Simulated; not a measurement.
**H5NSi···CH3 (doublet): density, localisation and related maps**

```tsv
atom	x (Å)	y (Å)	z (Å)
H	-0.0599	-0.1267	-0.8406
N	0.7452	0.5073	-0.8632
Si	1.1696	1.3160	0.6204
C	-1.7741	-1.6226	-0.1806
H	1.4920	0.0916	-1.4193
H	-0.0766	1.9476	1.1580
H	2.1882	2.3659	0.3021
H	1.7464	0.4681	1.7266
H	-2.3465	-1.3290	-1.0582
H	-1.1732	-2.5290	-0.2029
H	-1.9113	-1.0891	0.7577
```

The calculation used an electronic-structure code, UKS PBE-D4/def2-mTZVP.

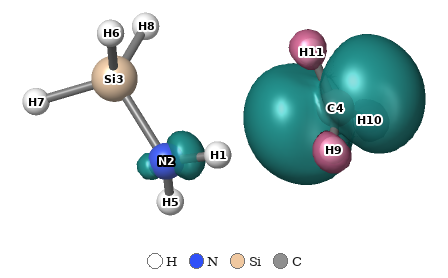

Figure 1. Isosurfaces of the spin density at +0.02 (teal) and −0.02 e/Å³ (pink), seen at a tilt.

Which atoms carry the spin?

The unpaired spin (1 electron) lies mostly on C4 (about 0.8), in electrons by Hirshfeld's partition.

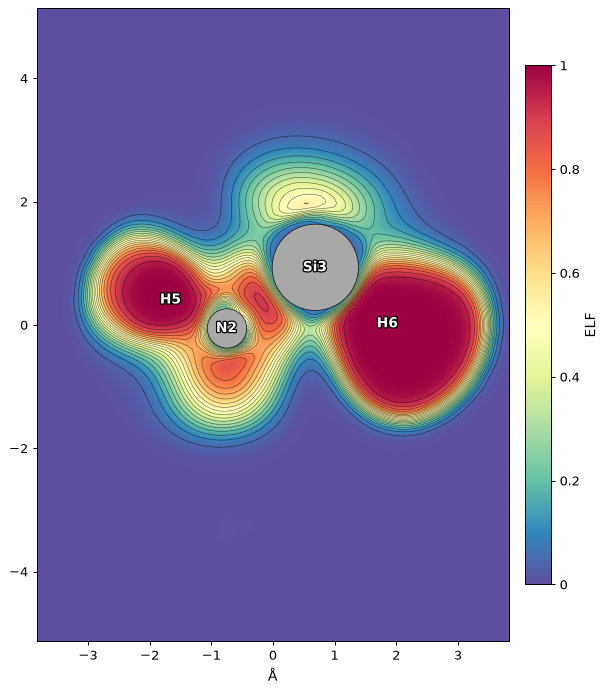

Figure 2. ELF on the plane of atoms Si3, N2 and H5. Grey discs cover the atomic cores.

Read the bonding off the picture.

The section cuts through N, Si and H sites. Si–N (1.74 Å): the ELF peaks at about 0.90 between the atoms (a polar covalent bond). N–H (1.02 Å): the ELF climbs to about 1 towards the hydrogen, as it does in any bond to H: a covalent bond by its length. Si–H (1.50 Å): the ELF climbs to about 1 towards the hydrogen.

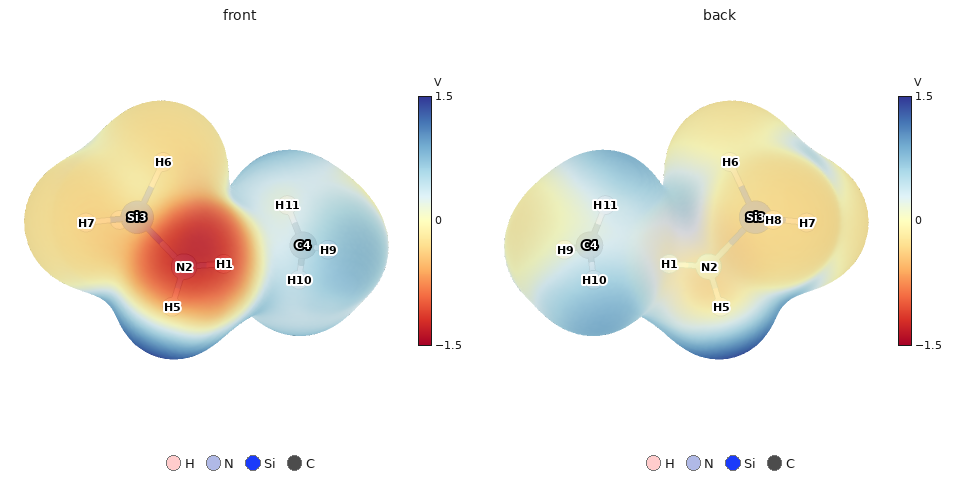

Figure 3. The molecular electrostatic potential painted on the density surface at 0.001 e/bohr³, seen from the front and from behind; red is negative and blue positive.

Where is the surface potential most negative and most positive?

The most negative region (about −1.3 V) lies over N2, the most positive (about +1.3 V) over H5. N2 is a likely acceptor of a hydrogen bond.

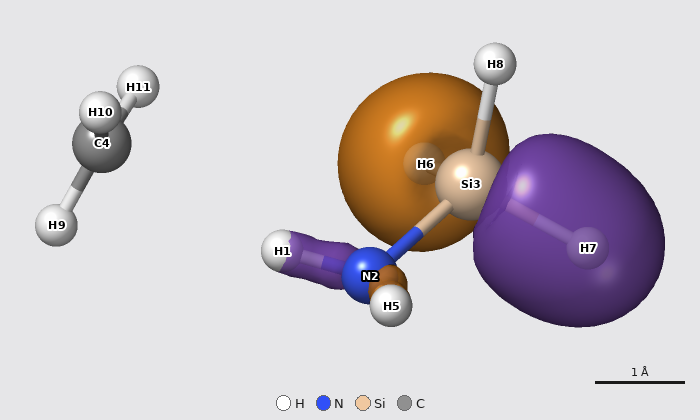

Figure 4. The HOMO−1 (β) at ±0.15 Å⁻³ᐟ² (orange and purple are the two phases), seen at an oblique angle.

Describe this orbital and give its energy.

By Hirshfeld shares it lies mainly on Si3 (about 40 %), H6 (about 25 %) and H7 (about 25 %). Its energy is −8.10 eV.

Run time: the PBE-D4/def2-mTZVP relaxation behind this (11 atoms in its input) needed 17 s on 2 threads of Arm Neoverse V1, with a peak memory of 0.17 GiB. The command was `dft run input.yaml --threads 2 --pin off --max-ram 3072MiB --backend cpu --events-out ev --progress --plain --runs-dir out`. The host was shared, so the time is rough. The program was a development build.
